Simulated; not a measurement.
# SnTe2 monolayer (2H): relaxing the cell for a phonon run, part 2 of 2

Task: relax SnTe2 monolayer (2H) tightly.

DFT PBEsol, scalar-relativistic, plane waves, PAW.

So far. Step 2 (A coarse first look): The coarse mesh shows no gap.

### 4. Bringing the structure to rest (continued)

Relaxation path:

```csv
step,energy less that of the first step (eV),largest force component (eV/Å),volume (Å³)
1,0.0000,0.1628,377.99
2,-0.0154,0.0925,383.83
3,-0.0191,0.0063,387.69
4,-0.0193,0.0060,389.86
5,-0.0193,0.0014,389.67
6*,-0.0200,0.0016,389.67
```

Relaxation steps marked * repeat the geometry before them on a plane-wave basis chosen anew for their cell, so energy and pressure can jump there.

Forces are held to the 12 operations that the run works with; a distortion that breaks them can't arise in this run.

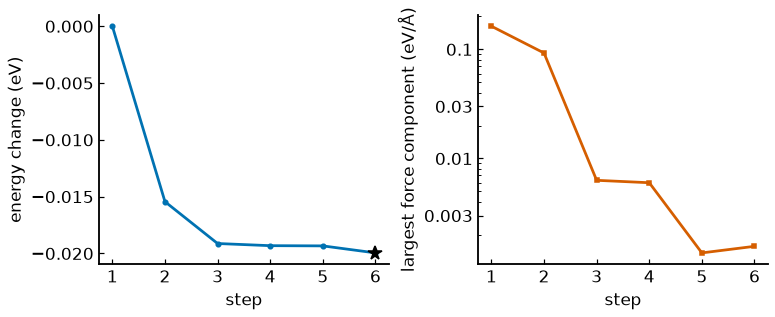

Energy and largest force along the relaxation. Stars mark steps on a basis chosen anew.

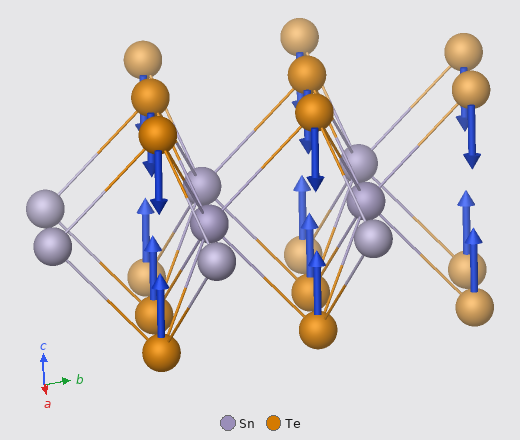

Displacements in the relaxation, exaggerated, measured against the changing cell; the longest in the cell stands for 0.07 Å. 2×2×1 cells are drawn. Some periodic images of atoms are drawn too.

```csv
cell as run,before,after,change
a (Å),3.660,3.716,+1.5 %
b (Å),3.660,3.716,+1.5 %
```

The atoms that moved most (Å, along periodic axes as changes of fractional coordinates times the final cell, across vacuum about the mean position):

```csv
atom,dx,dy,dz,length
Te3,0.000,0.000,0.065,0.065
Te2,0.000,0.000,-0.065,0.065
```

The relaxed structure:

```
Sn Te
1.0
     3.71642    0.00000    0.00000
    -1.85821    3.21851    0.00000
     0.00000    0.00000   32.57724
Sn Te
1 2
Cartesian
  0.0000 2.1457 10.0000
  1.8582 1.0728 12.1289
  1.8582 1.0728 7.8711
```

Numbers from this step:

```yaml
area_per_atom: 3.987 Å²
```

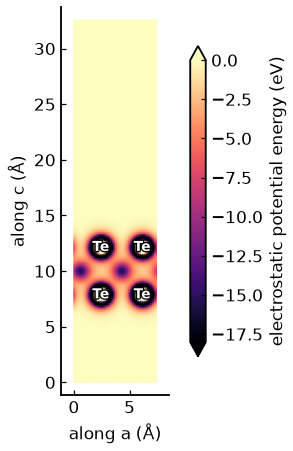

Electrostatic potential energy in the ac plane at fractional y = 0.333, with atoms of Te within 0.2 Å of it. With pseudopotentials it is smooth inside the atoms' cores, unlike the true potential.

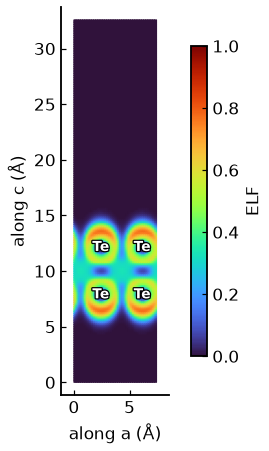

ELF in the ac plane at fractional y = 0.333, with atoms of Te within 0.2 Å of it. It is the smooth field of the valence electrons, not physical close to the nuclei.

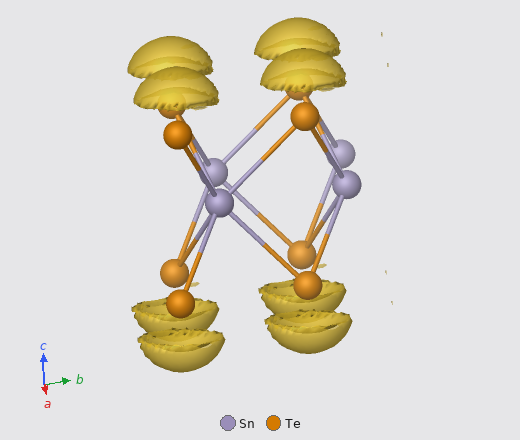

Surface of ELF = 0.7. 2×2×1 cells are drawn.

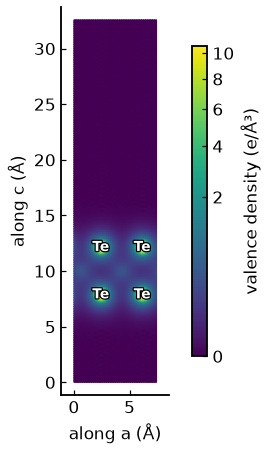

Valence density in the ac plane at fractional y = 0.333, with atoms of Te within 0.2 Å of it. It is the smooth field of the valence electrons, not physical close to the nuclei. The colour scale is stretched toward low values.

### 5. Tight relaxation

Phonons need a cell at rest on their own settings, so the relaxation is repeated with tight tolerances on forces and stress on the k mesh and occupations of the first response run.

input.yaml

```yaml
crystal:
  lattice:
    - [3.716417905, 0.0, 0.0]
    - [-1.8582089525, 3.2185123168, 0.0]
    - [0.0, 0.0, 32.5772407938]
  atoms:
    - { symbol: Sn, position: [0.3333333333, 0.6666666667, 0.3069627678] }
    - { symbol: Te, position: [0.6666666667, 0.3333333333, 0.3723126384] }
    - { symbol: Te, position: [0.6666666667, 0.3333333333, 0.2416128972] }
  periodic: [true, true, false]
kpoints:
  mp_grid: { grid: [15, 15, 1] }
hamiltonian:
  xc: pbesol
scf:
  occupations: { method: methfessel_paxton, width: 0.15 }
output:
  forces: true
  stress: true
  eigenvalues: true
  write_density: true
  write_potential: true
  elf: true
  volumetric_format: npy
relax:
  adjacent_minimum: "off"
  f_tol: 0.001
  max_steps: 60
  cell: { stress_2d_tol: 0.002 }
```

Launch:

```
> dft run input.yaml --threads 8 --pin off --max-ram 14336MiB --backend cpu --events-out ev --progress --plain --runs-dir out
```

Numbers of over 12 decimals in the logs are rounded to 6 here.

What it wrote:

```text
[...]
Crystal: 3 atoms, lattice volume = 389.667 Å³
Basis set: ecut = 420 eV, 7657 PW (Γ), exchange–correlation on 50×50×450 points (8 copies of the dense FFT grid, shifted against one another)
Bands: 28, of which v1, the nominal top of the filled ones, is band 23 counted from 1 (22 counted from 0)
Symmetry: 12 space group operations
[...]
° read free of the cell's end (the report's vacuum.weakly_bound_levels)
--- Relaxed structure (3 steps of the walk, 3 accepted, 1 SCFs on fresh bases) ---
[...]
cell:  # Å, volume = 389.6264 Å³
    - [3.716222, 0, 0.0]
    - [-1.858111, 3.218343, 0.0]
    - [0.0, 0.0, 32.5772407938]
  atoms:
    - { symbol: Sn, position: [0.333333, 0.666667, 0.3069627678] }
    - { symbol: Te, position: [0.666667, 0.333333, 0.372291] }
    - { symbol: Te, position: [0.666667, 0.333333, 0.241635] }
[key lines of the parts left out:]
SCF converged after 9 iterations
Free energy (F): -19752.422783 eV
Fermi energy:    -4.956434 eV
P = ½ c Tr σ = -0.0013 N/m
```

Run time: 18 s. Hardware: 8 threads of Arm Neoverse V2, shared host; peak memory 1 GiB; 2.3 min of CPU time.

Little changed from the start: no atom moved by 0.005 Å and no cell edge by 0.1 %.

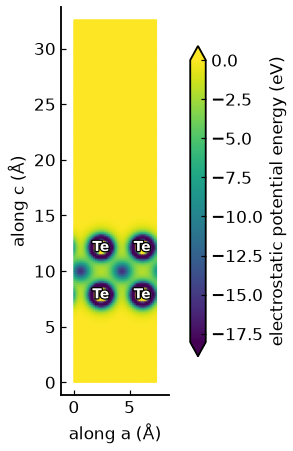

Electrostatic potential energy in the ac plane at fractional y = 0.333, with atoms of Te within 0.2 Å of it. With pseudopotentials it is smooth inside the atoms' cores, unlike the true potential.

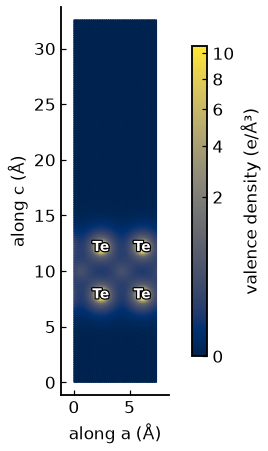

Valence density in the ac plane at fractional y = 0.333, with atoms of Te within 0.2 Å of it. It is the smooth field of the valence electrons, not physical close to the nuclei. The colour scale is stretched toward low values.

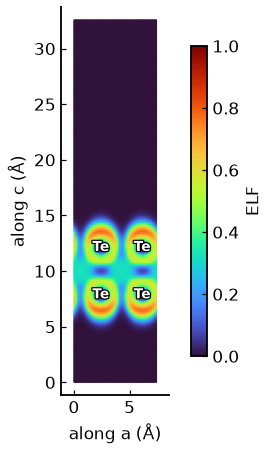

ELF in the ac plane at fractional y = 0.333, with atoms of Te within 0.2 Å of it. It is the smooth field of the valence electrons, not physical close to the nuclei.

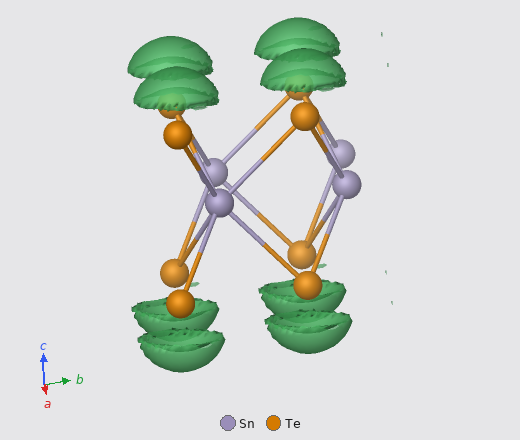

Surface of ELF = 0.7. 2×2×1 cells are drawn.

The largest force component left is 0.033 meV/Å, within the tolerances set.

### 6. Results

```
space group after relaxation (within 0.01 Å) : P-6m2
lattice constant a                           : 3.716 Å
lattice constant b                           : 3.716 Å
area per atom                                : 3.99 Å²
```

**Reading.** The largest force component left is 0.033 meV/Å, within the tolerances set. The relaxation keeps the symmetry of its start, so it says nothing on stability against lower symmetry. Spin-orbit coupling is left out, which can matter for the heavy elements here. The starting cell was built on a prototype and not taken from a measurement.

[Logs are printed without paths, hosts, clocks, repeated set-up lines and the standing remarks that a program may print on its own settings, such as how far it seeks lower states.]

[Hosts, paths, dates, database ids (printed as entryN), source tags and the programs' standing remarks are cut or masked in the printed files.]
